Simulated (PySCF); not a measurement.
## Run report: C3H11NSi2, excited-state calculation

- system: C3H11NSi2, SMILES NC[SiH]1C[SiH2]C1
- method: TDDFT B3LYP/def2-SVPD, vertical, IEF-PCM acetone (non-equilibrium linear response), core orbitals frozen in the response (PySCF 2.14.0)

The geometry comes from this level: PBE0-D3(BJ)/def2-SVP. It belongs to a series of runs on one base structure; here: solvent acetone.

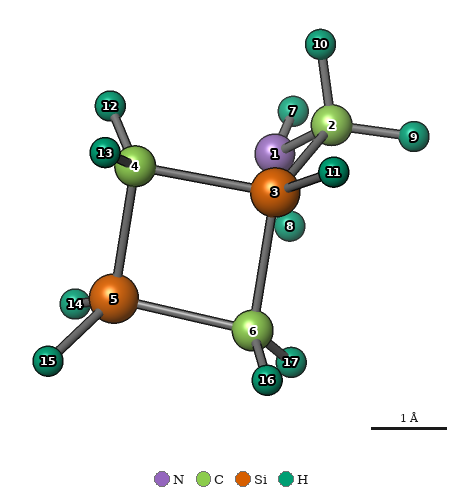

The structure as given in the input (ball-and-stick view, seen at a tilt; atoms are numbered from 1 in the order of the input).

### Input file
```
{"job": {"kind": "uv", "xc": "B3LYP", "basis": "def2-SVPD", "solvent": "acetone", "nstates": 6, "ntriplets": 0}, "charge": 0, "multiplicity": 1}
N      1.467722    -1.337390     0.743545
C      1.876073     0.020870     0.413139
Si     0.311858     1.018479     0.048089
C     -0.722404     0.138843    -1.285621
Si    -1.920524    -0.383191     0.095980
C     -1.027326     0.716949     1.373624
H      2.264217    -1.968887     0.791665
H      1.022697    -1.366557     1.658295
H      2.523653     0.526045     1.161472
H      2.454871     0.003066    -0.527220
H      0.638698     2.458373    -0.213587
H     -0.192123    -0.685924    -1.784431
H     -1.171942     0.793953    -2.047455
H     -1.889754    -1.841039     0.421335
H     -3.342650     0.024906    -0.142551
H     -1.610038     1.619536     1.618361
H     -0.707686     0.257033     2.320939
```

The first line tells a small driver script what to run in PySCF; the rest is the geometry in Å.

Command:
```bash
OMP_NUM_THREADS=1 python <driver script> task.json out
```

### Log
```
coarse grid: 14392 points
cycle   1  E = -754.2291179542  dE =  3.295e-01  |g| = 6.124e-01  |ddm| = 5.275e+00
cycle   2  E = -754.1388811172  dE =  9.024e-02  |g| = 8.318e-01  |ddm| = 2.409e+00
cycle   3  E = -754.3249189925  dE = -1.860e-01  |g| = 6.378e-02  |ddm| = 1.346e+00
cycle   4  E = -754.3258394159  dE = -9.204e-04  |g| = 2.743e-02  |ddm| = 1.543e-01
cycle   5  E = -754.3260069232  dE = -1.675e-04  |g| = 7.066e-03  |ddm| = 4.818e-02
cycle   6  E = -754.3260180038  dE = -1.108e-05  |g| = 1.986e-03  |ddm| = 2.103e-02
cycle   7  E = -754.3260191008  dE = -1.097e-06  |g| = 2.910e-04  |ddm| = 3.485e-03
final grid: 127560 points
cycle   8  E = -754.4282140620  dE = -4.188e-05  |g| = 5.300e-03  |ddm| = 1.055e-01
cycle   9  E = -754.4282072512  dE =  6.811e-06  |g| = 7.454e-03  |ddm| = 1.867e-02
cycle  10  E = -754.4282214108  dE = -1.416e-05  |g| = 3.940e-04  |ddm| = 1.060e-02
cycle  11  E = -754.4282214401  dE = -2.930e-08  |g| = 1.988e-04  |ddm| = 1.001e-03
cycle  12  E = -754.4282214487  dE = -8.515e-09  |g| = 4.258e-05  |ddm| = 3.478e-04
cycle  13  E = -754.4282214491  dE = -4.563e-10  |g| = 8.441e-06  |ddm| = 1.220e-04
```

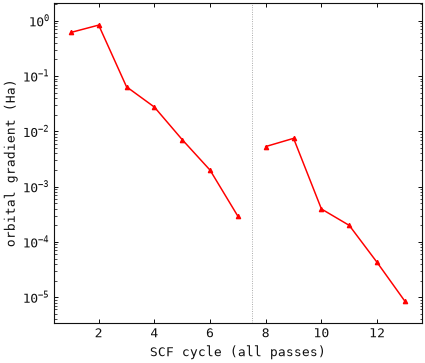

Convergence of the self-consistent field: orbital gradient against the SCF cycle. The dotted line marks the change from a coarse to the final integration grid. The first 7 cycles use a coarse grid, the final grid takes over at cycle 8, and the field converges after 13 cycles in all.

```
converged SCF energy = -754.4282214491

Static polarisability (au): isotropic 134.097, principal 123.241 127.914 151.136

Singlet excitations
state   eV       nm        f      main configurations
  1   5.8292    212.7   0.00444   H->L 0.94
  2   6.0358    205.4   0.01252   H->L+1 0.85
  3   6.2264    199.1   0.00906   H->L+2 0.93
  4   6.3947    193.9   0.00315   H-1->L 0.93
  5   6.6005    187.8   0.04188   H->L+3 0.78
  6   6.7978    182.4   0.00734   H-1->L+1 0.67, H->L+4 0.12, H->L+5 0.09
```

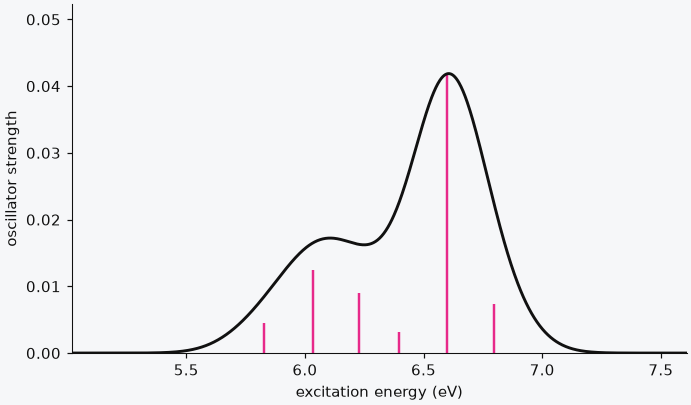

Computed excitations as sticks (degenerate states added up, dark ones marked on the axis), with a Gaussian envelope of 0.35 eV full width at half maximum, scaled to the tallest. Of the 6 states the lowest lies at 5.83 eV (f = 0.004); the strongest line is at 6.60 eV, or 188 nm (f = 0.042).

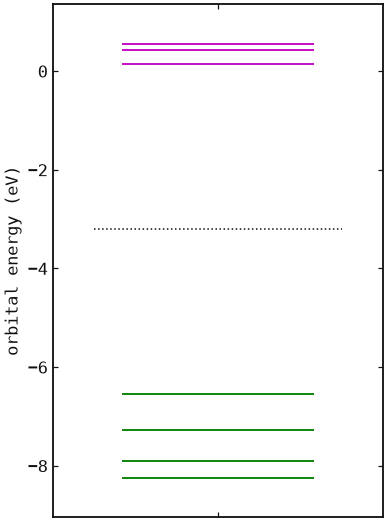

Orbital energies near the frontier; the dotted line parts filled from empty levels, and levels within 0.02 eV of each other stand side by side. Highest filled −6.55 eV, lowest empty 0.14 eV, 6.69 eV apart.

### Key numbers

- outcome: converged
- total energy: −754.428221 hartree
- HOMO: −6.55 eV
- LUMO: 0.14 eV
- dipole moment: 2.31 D
- mean polarisability: 134.10 a.u.
- lowest excitation: 5.83 eV
- hardware: 1 CPU thread, shared host
- wall time: 52 s
- peak memory: 1.1 GiB

Hardware: one thread of Arm Neoverse N1. The machine was shared with other jobs.
